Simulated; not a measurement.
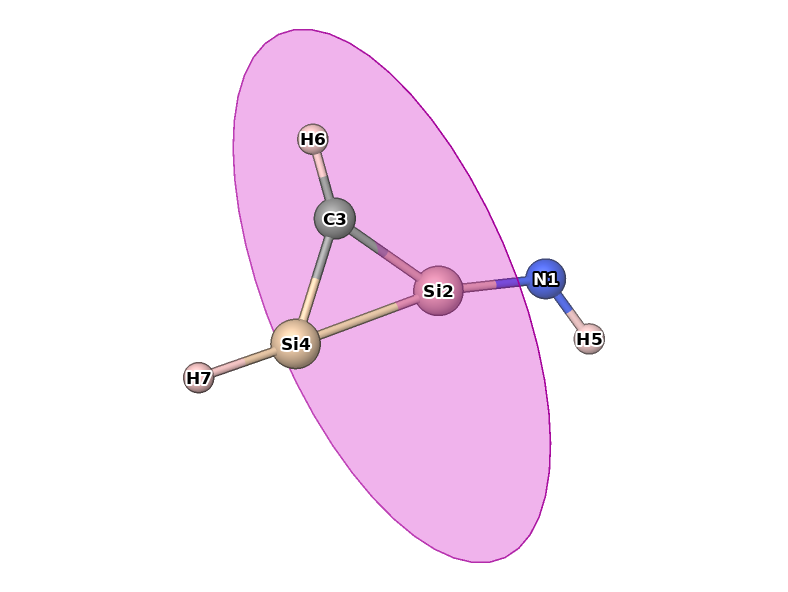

A disc through the centre of mass is drawn in. Depth is shown by fading: the farther an atom, the more it takes the colour of the background. Computed geometry: PBE-D4/def2-SVP optimisation. No frequency run is at hand to confirm it as a minimum.

> Is the plane of the disc a mirror plane of the structure?

No. The point group is Cs, with 1 mirror plane, and this plane isn't one of its mirror planes.

Time and hardware: the run behind this (7 atoms in its input) took 8.5 s (wall time) on 2 threads of Arm Neoverse V1. The host was shared, and the program was a development build.
